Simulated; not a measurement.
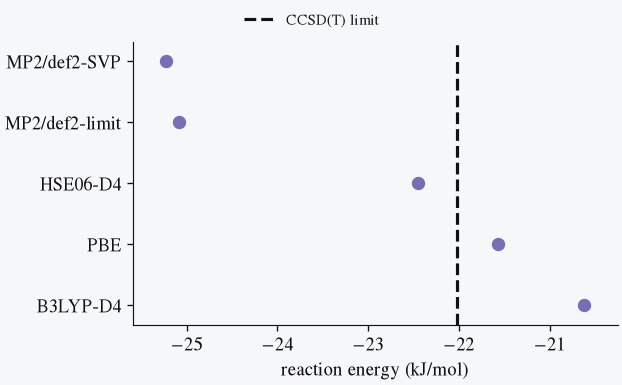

Electronic reaction energy of CuBr ([Cu][Br]) + HI (I) → CuI ([Cu][I]) + HBr (Br) (SMILES in brackets) at several levels (functionals in def2-TZVPP unless a basis is named), isolated molecules at PBE0-D4 triple-zeta geometries, minima by their frequencies, no zero-point or thermal terms. The line is frozen-core CCSD(T) at the basis limit (MP2 extrapolated from triple and quadruple zeta, plus CCSD(T) less MP2 in a smaller set). Choice of cores on heavy atoms: Zn/Cu 3s3p. No dispersion term is added to PBE. The distance of MP2/def2-SVP to the limit includes basis error. Core potentials past Kr.

> What do zero-point energy and temperature add?

Zero-point change 1.7 kJ/mol; at 298.15 K and 1 bar the CCSD(T) limit plus thermal terms gives an enthalpy of reaction of −20.2 and a free energy of −20.1 kJ/mol (harmonic PBE0-D4 modes, ideal gas).

> Give the values.

| level | kJ/mol | less CCSD(T) limit |
| --- | --- | --- |
| MP2/def2-SVP | −25.2 | −3.2 |
| MP2/def2-limit | −25.1 | −3.1 |
| HSE06-D4 | −22.5 | −0.4 |
| PBE | −21.6 | 0.5 |
| B3LYP-D4 | −20.6 | 1.4 |
| CCSD(T) limit | −22.0 | 0.0 |

Caveats: no scalar relativity up to krypton; outer-core shells are correlated without core-valence functions, which makes the correlated values less sure; spin-orbit coupling is left out, and with I it can shift these values.
